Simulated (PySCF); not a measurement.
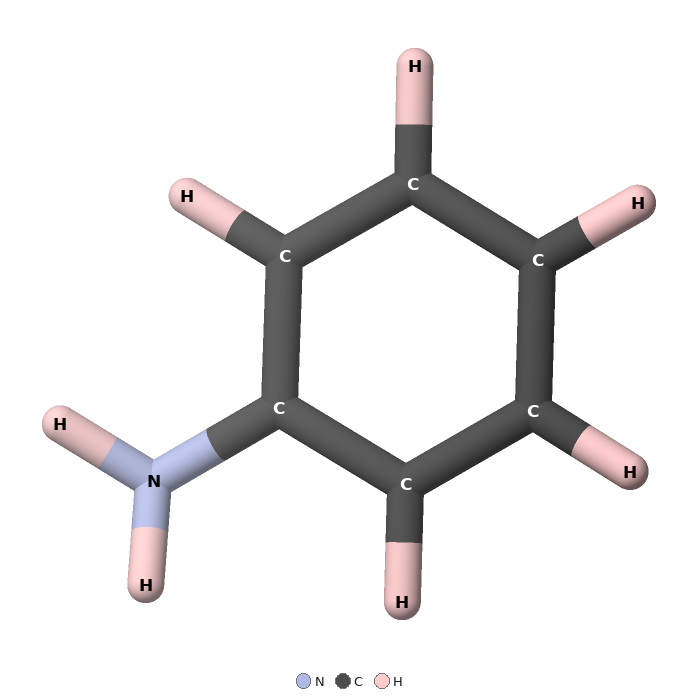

The computed structure is the end point of a GFN2-xTB optimisation. No frequency run is at hand to confirm it as a minimum. Level of theory: CAM-B3LYP/def2-SVPD, gas phase (PySCF 2.14.0). Excitations: vertical, linear response.

Estimate the dipole moment.

Answer. 1.60 D.

What is the HOMO energy (Kohn–Sham orbital)?

Answer. −7.12 eV.

What is the brightest of the 8 lowest singlets?

Answer. 6.91 eV.

Give the mean static polarisability at this level.

Answer. 77.1 bohr³.

The TDDFT CAM-B3LYP/def2-SVPD run behind this (14 atoms in its input) took 31 s of wall time on one thread (processor not recorded).
